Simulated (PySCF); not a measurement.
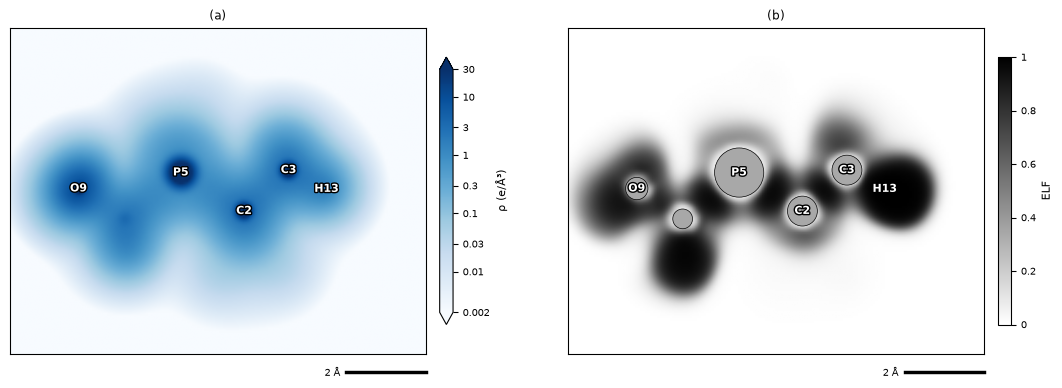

The picture shows: C6H15O2P. (a) total electron density; (b) electron localisation function on the plane of atoms C3, C2 and P5. Grey discs cover the atomic cores in the ELF map.

Geometry: GFN2-xTB.

Level of theory: PBE0/pcSseg-1, SCF density, gas phase, non-relativistic (PySCF).

```yaml
atoms:
  - { symbol: C, position_ang: [-1.6690, -1.2373, -0.5288] }
  - { symbol: C, position_ang: [-0.9729, 0.0937, -0.2668] }
  - { symbol: C, position_ang: [-1.6795, 0.8436, 0.8574] }
  - { symbol: C, position_ang: [-0.9101, 0.9311, -1.5365] }
  - { symbol: P, position_ang: [0.7262, -0.3292, 0.3821] }
  - { symbol: C, position_ang: [1.5922, 1.2202, 0.8367] }
  - { symbol: O, position_ang: [0.7099, -1.2969, 1.4911] }
  - { symbol: C, position_ang: [1.7587, -1.0099, -1.0102] }
  - { symbol: O, position_ang: [2.9442, -1.4596, -0.4186] }
  - { symbol: H, position_ang: [-1.1933, -1.7676, -1.3525] }
  - { symbol: H, position_ang: [-1.6156, -1.8623, 0.3606] }
  - { symbol: H, position_ang: [-2.7164, -1.0794, -0.7820] }
  - { symbol: H, position_ang: [-2.7397, 0.9588, 0.6363] }
  - { symbol: H, position_ang: [-1.5797, 0.2860, 1.7876] }
  - { symbol: H, position_ang: [-1.2487, 1.8334, 0.9970] }
  - { symbol: H, position_ang: [-0.3922, 0.3957, -2.3296] }
  - { symbol: H, position_ang: [-1.9201, 1.1534, -1.8786] }
  - { symbol: H, position_ang: [-0.3978, 1.8744, -1.3616] }
  - { symbol: H, position_ang: [2.6364, 0.9495, 0.9911] }
  - { symbol: H, position_ang: [1.1819, 1.5775, 1.7786] }
  - { symbol: H, position_ang: [1.5239, 1.9875, 0.0734] }
  - { symbol: H, position_ang: [2.0269, -0.2485, -1.7430] }
  - { symbol: H, position_ang: [1.2274, -1.8309, -1.5144] }
  - { symbol: H, position_ang: [2.6957, -1.9634, 0.3717] }
```

**What do the fields say about this system?**

- The section cuts through C, P, O and H sites.
- C–C (1.53 Å): the density is about 1.6 e/Å³ at the midpoint; the ELF peaks at about 0.95 between the atoms, as expected for localised, covalent bonding.
- C–H (1.09 Å): ρ is about 2 e/Å³ halfway; the ELF climbs to about 1 towards the hydrogen, as it does in any bond to H; an ordinary covalent bond to hydrogen.
- The ELF also peaks beside O9, away from the bonds: lone-pair regions.

The PBE0/pcSseg-1 NMR shielding run behind this (24 atoms in its input) took 46 s on one thread of Intel Xeon 6975P-C, with a peak memory of 1.1 GiB. The host was shared with other jobs, which can slow a run.
